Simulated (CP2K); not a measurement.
# C2H3FO2 (SMILES OC(O)=CF), step by step

Aim: a structure relaxation (singlet C2H3FO2, PM3), then energy and gradient (doublet [C2H3FO2]−, PM3), then a geometry optimisation (doublet [C2H3FO2]−, PM3) of C2H3FO2. 

Program for the calculation: CP2K 2026.2.

5 further runs of the same task are left out: 2 that didn't finish, 3 set aside as unsound or not needed.

### 1 The molecule

C2H3FO2: 8 atoms, total charge 0, spin state singlet. SMILES: `OC(O)=CF`. Geometry: relaxed at PBE0-D4/def2-TZVP. This is one conformer, not always the lowest. The run starts from this shape.

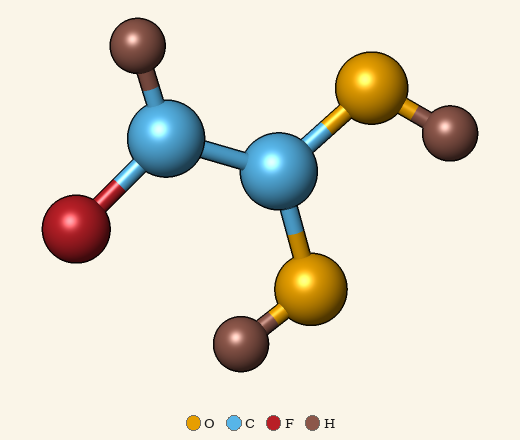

The structure, seen from a chosen angle (oxygen amber, carbon blue, fluorine red, hydrogen brown).

### 2 A geometry optimisation at PM3 (run 1)

molecule.xyz reads:

```xyz
8

O      0.569700     1.262100     0.088800
C      0.234700    -0.039200     0.189300
O      1.090500    -0.747600     0.937200
C     -0.844600    -0.579400    -0.367000
F     -1.690700     0.246600    -1.036600
H     -0.066500     1.695200    -0.493000
H      1.932200    -0.278900     0.949400
H     -1.133200    -1.615800    -0.323900
```

molecule.inp reads:

```
&GLOBAL
 PROJECT_NAME molecule
 RUN_TYPE GEO_OPT
 PRINT_LEVEL LOW
&END GLOBAL
&FORCE_EVAL
 METHOD Quickstep
 &DFT
  ! Quickstep
  &QS
   METHOD PM3
   EPS_DEFAULT 1.0E-10
   &SE
    &COULOMB
     CUTOFF [angstrom] 50
     RC_RANGE [angstrom] 0
    &END COULOMB
    &EXCHANGE
     CUTOFF [angstrom] 50
     RC_RANGE [angstrom] 0
    &END EXCHANGE
   &END SE
  &END QS
  &POISSON
   PERIODIC NONE
   POISSON_SOLVER ANALYTIC
  &END POISSON
  &SCF
   SCF_GUESS ATOMIC
   EPS_SCF 1.0E-06
   MAX_SCF 150
   &DIAGONALIZATION
    ALGORITHM STANDARD
   &END DIAGONALIZATION
   &MIXING
    METHOD DIRECT_P_MIXING
    ALPHA 0.4
   &END MIXING
  &END SCF
  ! extra output
  &PRINT
   &MOMENTS
    PERIODIC F
    REFERENCE COM
    MAX_MOMENT 1
   &END MOMENTS
   &MULLIKEN OFF
   &END MULLIKEN
   &HIRSHFELD OFF
   &END HIRSHFELD
  &END PRINT
 &END DFT
 &SUBSYS
  ! box in angstrom
  &CELL
   ABC 19.6 19.3 18
   PERIODIC NONE
  &END CELL
  &TOPOLOGY
   COORD_FILE_NAME molecule.xyz
   COORD_FILE_FORMAT XYZ
   &CENTER_COORDINATES
   &END CENTER_COORDINATES
  &END TOPOLOGY
 &END SUBSYS
&END FORCE_EVAL
! ionic moves
&MOTION
 &GEO_OPT
  OPTIMIZER BFGS
  MAX_ITER 100
  MAX_FORCE 4.5E-04
  RMS_FORCE 3.0E-04
 &END GEO_OPT
 &PRINT
  &TRAJECTORY
   &EACH
    GEO_OPT 1
   &END EACH
  &END TRAJECTORY
  &FORCES ON
   &EACH
    GEO_OPT 1
   &END EACH
  &END FORCES
  &RESTART OFF
  &END RESTART
  &RESTART_HISTORY OFF
  &END RESTART_HISTORY
 &END PRINT
&END MOTION
```

Started as:

```sh
$ OMP_NUM_THREADS=1 cp2k.psmp -i molecule.inp > molecule.out 2>&1
```

Output:

```text
CP2K| version string:                                       CP2K version 2026.2
[...]
 GLOBAL| Method name                                                        CP2K
[...]
 GLOBAL| Run type                                                        GEO_OPT
[...]
                             - Atoms:                                          8
[...]
                             - Spherical basis functions:                     23
[...]
 Number of electrons:                                                         30
[...]
     1 P_Mix/Diag. 0.40E+00    0.0     0.69581428       -41.6615072816 -4.17E+01
[...]
  *** SCF run converged in    16 steps ***
[...]
 ENERGY| Total FORCE_EVAL ( QS ) energy [hartree]            -48.167189600922178
[...]
 OPT| Step number                                                              0
[...]
 OPT| Total energy [hartree]                                      -48.1671896009
[...]
 OPT| Step number                                                             15
[...]
 OPT| Total energy [hartree]                                      -48.1734668921
[...]
     9 DIIS/Diag.  0.10E-06    0.0     0.00000016       -48.1734675833 -6.75E-12
  *** SCF run converged in     9 steps ***
  Core-core repulsion energy [eV]:                           2287.10902309148605
  Core Hamiltonian energy [eV]:                             -2171.21025758283895
  Two-electron integral energy [eV]:                        -2853.53096723615454
  Electronic energy [eV]:                                   -3597.97574120091576
  Total energy [eV]:                                        -1310.86671810943039
  Atomic reference energy [eV]:                              1305.46502333660578
  Heat of formation [kcal/mol]:                              -124.56605055138542
[...]
 ENERGY| Total FORCE_EVAL ( QS ) energy [hartree]            -48.173467583258940
[...]
```

It took 0.87 s on 1 thread of Arm Neoverse N1, shared host; peak memory 0.14 GiB.

Steps, from the record of the run:

```
step  energy from the first frame kept (eV)  largest force (eV/Å)
   1                                 0.0000                0.4686
   2                                -0.0252                0.3443
   3                                -0.0417                0.3634
   4                                -0.0549                0.2014
   5                                -0.0608                0.3375
   6                                -0.0645                0.2554
   7                                -0.0692                0.1700
   8                                -0.0722                0.1652
   9                                -0.0731                0.0971
  10                                -0.0734                0.1187
  11                                -0.0737                0.0551
  12                                -0.0739                0.0274
  13                                -0.0741                0.0287
  14                                -0.0742                0.0153
  15                                -0.0742                0.0090
  16                                -0.0742                0.0095
  17                                -0.0742                0.0095
```

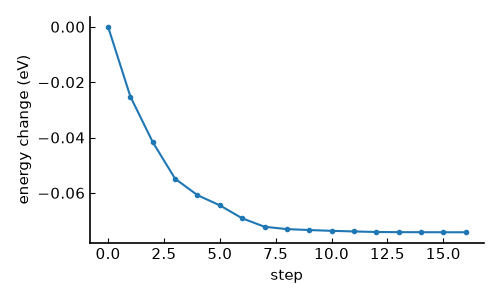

Energy along the run.

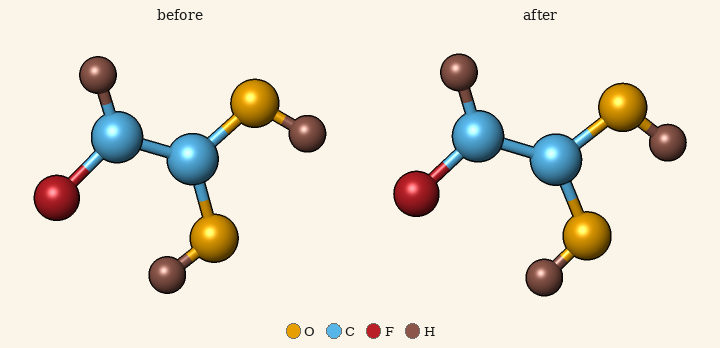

Before and after, at one scale.

After the run. Bond lengths: O1–C2 1.353 Å, C2–O3 1.352 Å, C2–C4 1.352 Å, C4–F5 1.341 Å, O1–H6 0.949 Å, O3–H7 0.956 Å, C4–H8 1.091 Å. Angles: O1–C2–O3 103.8°, O1–C2–C4 131.1°, O3–C2–C4 125.2°, C2–C4–F5 119.9°, C2–O1–H6 110.5°, C2–O3–H7 104.8°, C2–C4–H8 125.5°, F5–C4–H8 114.5°.

### 3 The doublet anion: energy and gradient at PM3 (run 2)

molecule.xyz reads:

```xyz
8

O     10.375599    10.805330     9.126473
C      9.898518     9.539347     9.166870
O     10.840860     8.862067     9.859758
C      8.766623     9.000592     8.661782
F      7.902084     9.771841     7.986992
H      9.772394    11.373827     8.664630
H     11.502265     9.517029    10.076435
H      8.467790     7.955501     8.750041
```

job.inp reads:

```
&GLOBAL
   PROJECT job
   RUN_TYPE ENERGY_FORCE
   PRINT_LEVEL MEDIUM
&END GLOBAL

&FORCE_EVAL
   METHOD QS
   &DFT
      CHARGE -1
      MULTIPLICITY 2
      UNRESTRICTED_KOHN_SHAM T
      &QS
         METHOD PM3
         EPS_DEFAULT 1.0E-10
         &SE
            &COULOMB
               CUTOFF [angstrom] 50
               RC_RANGE [angstrom] 0
            &END COULOMB
            &EXCHANGE
               CUTOFF [angstrom] 50
               RC_RANGE [angstrom] 0
            &END EXCHANGE
         &END SE
      &END QS
      &POISSON
         PERIODIC NONE
         POISSON_SOLVER ANALYTIC
      &END POISSON
      &SCF
         SCF_GUESS ATOMIC
         EPS_SCF 1.0E-06
         MAX_SCF 100
         ADDED_MOS 4
         &DIAGONALIZATION
            ALGORITHM STANDARD
         &END DIAGONALIZATION
         &MIXING
            METHOD DIRECT_P_MIXING
            ALPHA 0.4
         &END MIXING
      &END SCF
      &PRINT
         &MOMENTS
            PERIODIC F
            REFERENCE COM
            MAX_MOMENT 1
         &END MOMENTS
         &MO ON
            ENERGIES T
            OCCUPATION_NUMBERS T
            NDIGITS 6
            &EACH
               QS_SCF 0
            &END EACH
            ADD_LAST NUMERIC
         &END MO
         &HIRSHFELD OFF
         &END HIRSHFELD
      &END PRINT
   &END DFT
   &SUBSYS
      &CELL
         ABC [angstrom] 19.6 19.4 18.1
         PERIODIC NONE
      &END CELL
      &TOPOLOGY
         COORD_FILE_NAME molecule.xyz
         COORD_FILE_FORMAT XYZ
         &CENTER_COORDINATES
         &END CENTER_COORDINATES
      &END TOPOLOGY
   &END SUBSYS
   &PRINT
      &FORCES ON
      &END FORCES
   &END PRINT
&END FORCE_EVAL
```

Started as:

```sh
$ OMP_NUM_THREADS=1 cp2k.psmp -i job.inp > job.out 2>&1
```

Output:

```text
CP2K| version string:                                       CP2K version 2026.2
 CP2K| Input file name                                                   job.inp

[... 174 lines left out ...]
  Step     Update method      Time    Convergence         Total energy    Change
[... 112 lines left out ...]
  Heat of formation [kcal/mol]:                               -87.96642057157341
[... 5 lines left out ...]
 *  \___/     SCF run NOT converged. To continue the calculation regardless,   *
 *    |             please set the keyword IGNORE_CONVERGENCE_FAILURE.         *
[... 12 lines left out ...]
Program received signal SIGABRT: Process abort signal.

Backtrace for this error:
#0  0x4abdc3aef957 in ???
#1  0x4abde43a4cac in __pthread_kill_implementation
#2  0x4abde434bfb7 in raise
#3  0x4abde4335d37 in abort
#4  0x4abdc41c2d83 in ???
#5  0x4abdc41c4297 in ???
#6  0x4abdc50999ab in ???
#7  0x4abdc50a3c7b in ???
#8  0x4abdc4f1555b in ???
#9  0x4abdc3da4d13 in ???
#10  0x4abdc3b9a0cf in ???
#11  0x4abdc447745f in ???
#12  0x4abdc4479d0b in ???
#13  0x4abdc3b90db3 in ???
#14  0x4abdc3b8ef13 in ???
#15  0x4abde4336573 in __libc_start_call_main
#16  0x4abde4336657 in __libc_start_main_impl
#17  0x4abdc3b8f06f in ???
#18  0xffffffffffffffff in ???
```

It took 0.73 s on 1 thread of Arm Neoverse N1, shared host; peak memory 0.14 GiB.

No converged result was reached.

### 4 The doublet anion: a structure relaxation at PM3 (run 3)

molecule.xyz is that of step 3.

qs.inp reads:

```
&GLOBAL
  PROJECT qs
  RUN_TYPE GEO_OPT
  PRINT_LEVEL LOW
&END

&FORCE_EVAL
  METHOD QUICKSTEP
  &DFT
    CHARGE -1
    MULTIPLICITY 2
    UKS T
    # Quickstep
    &QS
      METHOD PM3
      EPS_DEFAULT 1.0E-10
      &SE
        &COULOMB
          CUTOFF [angstrom] 50
          RC_RANGE [angstrom] 0
        &END
        &EXCHANGE
          CUTOFF [angstrom] 50
          RC_RANGE [angstrom] 0
        &END
      &END
    &END
    &POISSON
      PERIODIC NONE
      POISSON_SOLVER ANALYTIC
    &END
    &SCF
      SCF_GUESS ATOMIC
      EPS_SCF 1.0E-06
      MAX_SCF 100
      ADDED_MOS 4
      &DIAGONALIZATION
        ALGORITHM STANDARD
      &END
      &MIXING
        METHOD DIRECT_P_MIXING
        ALPHA 0.4
      &END
    &END
    # extra output
    &PRINT
      &MOMENTS
        PERIODIC F
        REFERENCE COM
        MAX_MOMENT 1
      &END
      &MULLIKEN OFF
      &END
      &HIRSHFELD OFF
      &END
    &END
  &END
  &SUBSYS
    # box in angstrom
    &CELL
      ABC [angstrom] 19.6 19.4 18.1
      PERIODIC NONE
    &END
    &TOPOLOGY
      COORD_FILE_NAME molecule.xyz
      COORD_FILE_FORMAT XYZ
      &CENTER_COORDINATES
      &END
    &END
  &END
&END

&MOTION
  &GEO_OPT
    OPTIMIZER BFGS
    MAX_ITER 100
    MAX_FORCE 4.5E-04
    RMS_FORCE 3.0E-04
  &END
  &PRINT
    &TRAJECTORY
      &EACH
        GEO_OPT 1
      &END
    &END
    &FORCES ON
      &EACH
        GEO_OPT 1
      &END
    &END
    &RESTART OFF
    &END
    &RESTART_HISTORY OFF
    &END
  &END
&END
```

Started as:

```sh
$ OMP_NUM_THREADS=1 cp2k.psmp -i qs.inp > qs.out 2>&1
```

Output:

```text
CP2K| version string:                                       CP2K version 2026.2
 CP2K| Input file name                                                    qs.inp

[... 87 lines left out ...]
  Step     Update method      Time    Convergence         Total energy    Change
[... 112 lines left out ...]
  Heat of formation [kcal/mol]:                               -87.96642057157341
[... 5 lines left out ...]
 *  \___/     SCF run NOT converged. To continue the calculation regardless,   *
 *    |             please set the keyword IGNORE_CONVERGENCE_FAILURE.         *
[... 15 lines left out ...]
Program received signal SIGABRT: Process abort signal.

Backtrace for this error:
#0  0x57703a5cf957 in ???
#1  0x57705ae84cac in __pthread_kill_implementation
#2  0x57705ae2bfb7 in raise
#3  0x57705ae15d37 in abort
#4  0x57703aca2d83 in ???
#5  0x57703aca4297 in ???
#6  0x57703bb799ab in ???
#7  0x57703bb83c7b in ???
#8  0x57703b9f555b in ???
#9  0x57703a884d13 in ???
#10  0x57703a67a0cf in ???
#11  0x57703c14f98b in ???
#12  0x57703ce114c3 in ???
#13  0x57703c14ed83 in ???
#14  0x57703af56f57 in ???
#15  0x57703af59d0b in ???
#16  0x57703a670db3 in ???
#17  0x57703a66ef13 in ???
#18  0x57705ae16573 in __libc_start_call_main
#19  0x57705ae16657 in __libc_start_main_impl
#20  0x57703a66f06f in ???
#21  0xffffffffffffffff in ???
```

It took 0.73 s on 1 thread of Arm Neoverse N1, shared host; peak memory 0.14 GiB.

The run stopped without converging.

### 5 Summary of results

```
                           quantity                      value
run 1, PM3: total energy at the end               -48.17347 Eh
          run 1, PM3: dipole moment                     1.34 D
      run 1, PM3: heat of formation            -124.6 kcal/mol
               doublet anion, run 2  no result (not converged)
               doublet anion, run 3  no result (not converged)
```

In words: The optimisation (run 1, PM3) took 16 steps. 2 of the 3 runs did not end normally.
